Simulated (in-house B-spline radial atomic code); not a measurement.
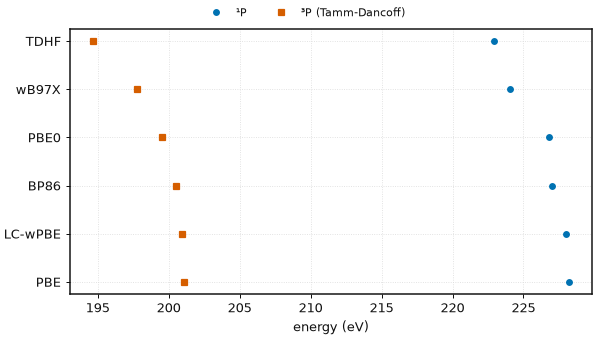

Au⁴⁹⁺ (Z = 79), configuration [Ar] 3d10 4s2. All runs are linear response, scalar-relativistic (spin-free X2C), without spin-orbit coupling, computed with an in-house B-spline radial code. The plot shows the lowest ¹P (full response) and ³P (Tamm-Dancoff) excitations, 4s→4p, by BP86, LC-wPBE, PBE, PBE0, TDHF and wB97X.

**How do the methods compare?**

The ¹P energy runs from 223.0 eV (TDHF) to 228.2 eV (PBE), the ³P energy from 194.7 eV (TDHF) to 201.1 eV (PBE). The gap between the two (full singlet less Tamm-Dancoff triplet) is smallest for wB97X (26.3 eV) and largest for TDHF (28.3 eV).

Cost: 6 timed runs behind this took 1.2 to 2 s of wall time each (median 1.5 s), on one thread of Arm Neoverse N1. The hosts were shared, so the times are rough.
